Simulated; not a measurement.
Run report: SiNH3O, geometry relaxation

The run: geometry relaxation of SiNH3O. Method and program: RKS BHLYP/6-31G*.

It belongs to a series of runs on one base structure; here: end point A relaxed.

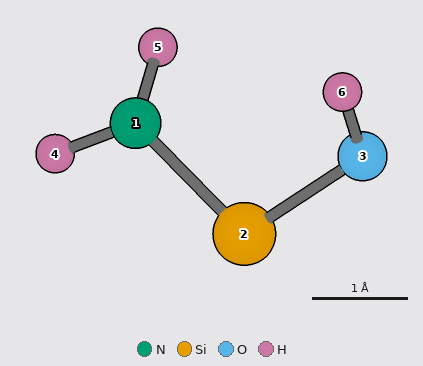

*The input geometry (ball-and-stick view, seen at an oblique angle; atoms are numbered from 1 in the order of the input).*

Bond lengths as drawn: H–N 1.00 to 1.05 Å, H–O 0.97 Å, N–Si 1.63 Å and O–Si 1.63 Å.

**Input**
```yaml
crystal:
  periodic: [false, false, false]
  atoms:
    - { symbol: "N", position_ang: [-0.8213, -0.0076, -0.2625] }
    - { symbol: Si, position_ang: [0.6374, -0.6158, -0.6793] }
    - { symbol: O, position_ang: [1.4889, -0.1964, 0.6419] }
    - { symbol: H, position_ang: [-1.4774, -0.1264, -1.0139] }
    - { symbol: H, position_ang: [-0.7999, 1.0436, -0.215] }
    - { symbol: H, position_ang: [1.0145, -0.1612, 1.4826] }
basis:
  gaussian: { orbitals: "6-31G*" }
hamiltonian:
  xc: bhlyp
relax:
  f_tol: 0.02
  max_steps: 50
```

Run on 1 CPU thread, shared host.

Launched with:
```bash
dft run input.yaml --threads 1 --pin off --max-ram 2048MiB --backend cpu --events-out ev --progress --plain --runs-dir out
```

**The program's output**
```
Error: YAML parse error: error: line 13 column 7: hamiltonian.xc: unknown variant `bhlyp`, expected one of `lda`, `lda-pw`, `pw92`, `pbe`, `pbesol`, `rpbe`, `revpbe`, `blyp`, `pbe0`, `revpbe0`, `b3lyp`, `b3lyp5`, `hse06`, `wpbeh`, `hiss`, `lc_wpbe`, `cam_b3lyp`, `hf`, `r2scan`, `r2scanh`, `r2scan0`, `r2scan50`
  --> <input>:13:7
   |
11 |   gaussian: { orbitals: "6-31G*" }
12 | hamiltonian:
13 |   xc: bhlyp
   |       ^ hamiltonian.xc: unknown variant `bhlyp`, expected one of `lda`, `lda-pw`, `pw92`, `pbe`, `pbesol`, `rpbe`, `revpbe`, `blyp`, `pbe0`, `revpbe0`, `b3lyp`, `b3lyp5`, `hse06`, `wpbeh`, `hiss`, `lc_wpbe`, `cam_b3lyp`, `hf`, `r2scan`, `r2scanh`, `r2scan0`, `r2scan50`
14 | relax:
15 |   f_tol: 0.02
   |
```

**What the run reported**

- outcome: refused by the program

**Diagnosis**

The program refused the input: “YAML parse error: error: line 13 column 7: hamiltonian.xc: unknown variant `bhlyp`, expected one of `lda`, `lda-pw`, `pw92`, `pbe`, `pbesol`, `rpbe`, `revpbe`, `blyp`, `pbe0`, `revpbe0`, `b3lyp`, `b3lyp5`, `hse06`, `wpbeh`, `hiss`, `lc_wpbe`, `cam_b3lyp`, `hf`, `r2scan`, `r2scanh`, `r2scan0`, `r2scan50` --> …”

Cost: the BHLYP/6-31G* relaxation behind this (6 atoms in its input) lasted 0.01 s of wall time on one thread (processor not recorded). The program was a development build.
